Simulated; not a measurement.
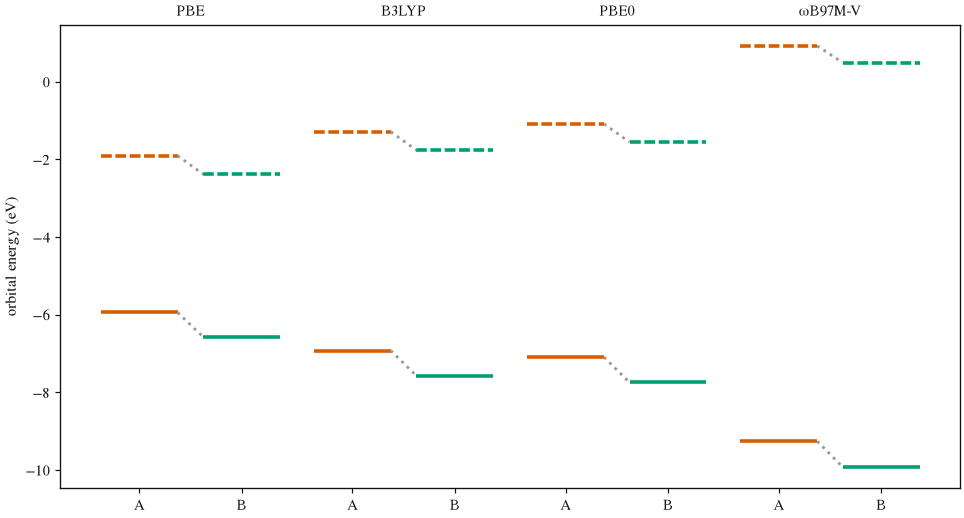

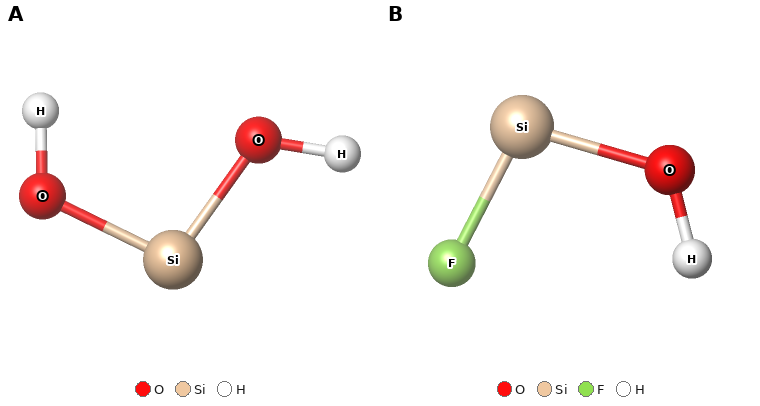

One change: A, SiH₂O₂ (SMILES O[Si]O), becomes B, SiHOF (SMILES O[Si]F). OH on Si is replaced by F. HOMO (solid) and LUMO (dashed) computed in def2-TZVPP at PBE0-D4/def2-TZVP geometries, both minima by their frequencies, gas phase. Empty levels above zero depend strongly on the basis.

> What does the change do to HOMO and LUMO?

PBE: the HOMO falls by 0.63 eV, the LUMO falls by 0.47 eV, and the separation goes from 4.04 to 4.19 eV. B3LYP: the HOMO falls by 0.65 eV, the LUMO falls by 0.47 eV, and the separation goes from 5.63 to 5.81 eV. PBE0: the HOMO falls by 0.65 eV, the LUMO falls by 0.47 eV, and the separation goes from 6.01 to 6.19 eV. ωB97M-V: the HOMO falls by 0.66 eV, the LUMO falls by 0.43 eV, and the separation goes from 10.18 to 10.41 eV.

> Do the functionals agree on the effect?

They agree on the direction for both levels; the HOMO shift lies between −0.66 and −0.63 eV and the LUMO shift between −0.47 and −0.43 eV, while the separations themselves differ by up to 6.2 eV between functionals.
